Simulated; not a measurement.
# STM images of three layers of 1T-GeCl₂

Constant-current images of three layers of 1T-GeCl₂, simulated with r²SCAN-D4, 24 × 24 k-points in the plane, at a sample bias of −2.5 V and +2.5 V. Heights count from the topmost atom.

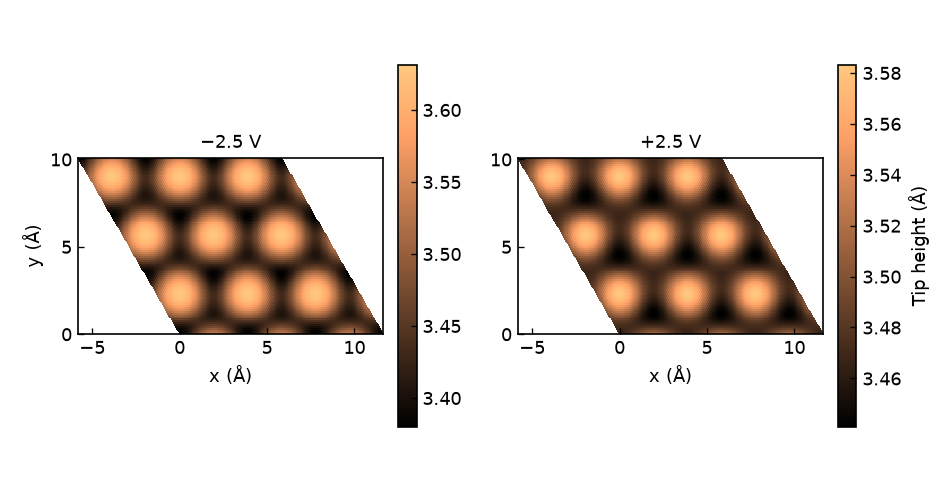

At −2.5 V, where electrons tunnel out of filled states of the sample, the tip stands highest over a Cl atom of the outermost layer, and its height varies by 0.25 Å. At +2.5 V, where electrons tunnel into empty states of the sample, the tip stands highest over a Cl atom of the outermost layer, and its height varies by 0.14 Å. Both polarities show the maximum at the same kind of site. The images rest on the density of states at the tip's centre (Tersoff–Hamann), without a real tip's shape or forces. Whether such a sheet can be made isn't tested here.

Cost of the run (SCF and DOS, r2SCAN-D4, GeCl2, 9 atoms, k-mesh 24×24×1, cutoff 500 eV): 75 s of wall time on 4 threads of Intel Xeon Platinum 8488C (Sapphire Rapids), shared host.
